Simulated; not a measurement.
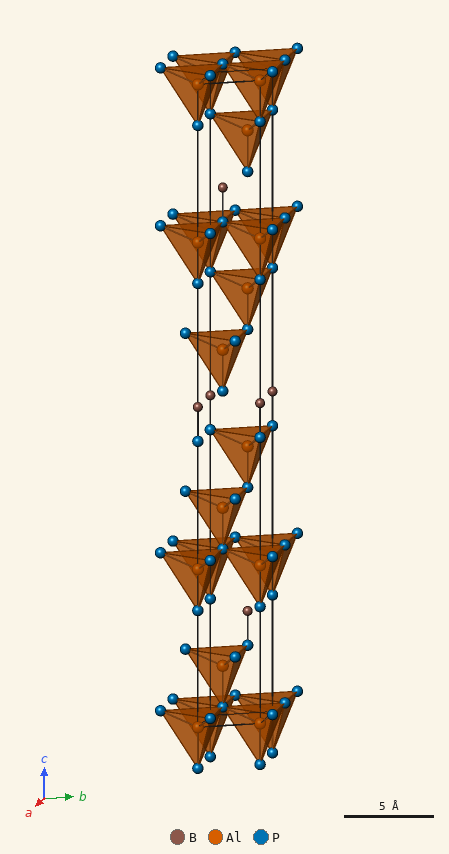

View slightly off an axis, drawn as a polyhedral model. One conventional unit cell is outlined, and atoms on its boundary appear in each equivalent place. Some atoms of the next cells are drawn as well.

Al3BP4, space group R3m (No. 160), a = 3.717 Å, b = 3.717 Å, c = 36.913 Å, α = 90.00°, β = 90.00°, γ = 120.00°. The structure comes from a structure type filled with these elements by a generator (whether the compound takes this form wasn't checked). Earlier steps of the study, as a rule a relaxation of our own, may have changed the cell and positions, so they can lie some per cent off the listed ones. A calculation with the program used it as input.

This one geometry was computed with an electronic-structure code (DFT, plane waves, PAW) at four levels of theory: PBE, PBE0, HSE06 and r2SCAN. It was relaxed beforehand with r2SCAN.

Q: Which level gives the highest pressure at this volume, and what does that say about its equilibrium volume?

A: Highest: PBE (1.3 GPa), which points to the largest equilibrium volume. Lowest, with the smallest volume: PBE0 (-0.4 GPa), HSE06 (-0.2 GPa) and r2SCAN (0.0 GPa). Levels within 0.5 GPa of each other can't be told apart.

Q: How does the band gap change with the level of theory?

A: PBE: a gap of 1.18 eV, direct; r2SCAN: a gap of 1.43 eV, direct; HSE06: a gap of 1.89 eV, indirect; PBE0: a gap of 2.59 eV, indirect.

Q: Collect the results in a table.

A:
| level | cutoff (eV) | k-mesh of the run's cell | gap (eV) | pressure (GPa) |
| --- | --- | --- | --- | --- |
| PBE | 420 | 8×8×8 | 1.18 | 1.3 |
| PBE0 | 420 | 4×4×4 | 2.59 | -0.4 |
| HSE06 | 420 | 4×4×4 | 1.89 | -0.2 |
| r2SCAN | 500 | 8×8×8 | 1.43 | 0.0 |

Gaps are taken on the k-mesh, the band path or extra points of each run.

Wall times with 8 atoms in the input: PBE band structure, 13 s; r2SCAN single point, 22 s; HSE06 single point, 3.3 min; PBE0 single point, 3.6 min. They ran on 4 threads of Intel Xeon at 2.5 GHz (Skylake/Cascade Lake). Launch command: `dft run input.yaml --threads 4 --pin off --max-ram 6451MiB --backend cpu --events-out ev --progress --plain --runs-dir out`. This isn't a like-for-like benchmark. The hosts were shared, so the times are rough. The program was a development build.
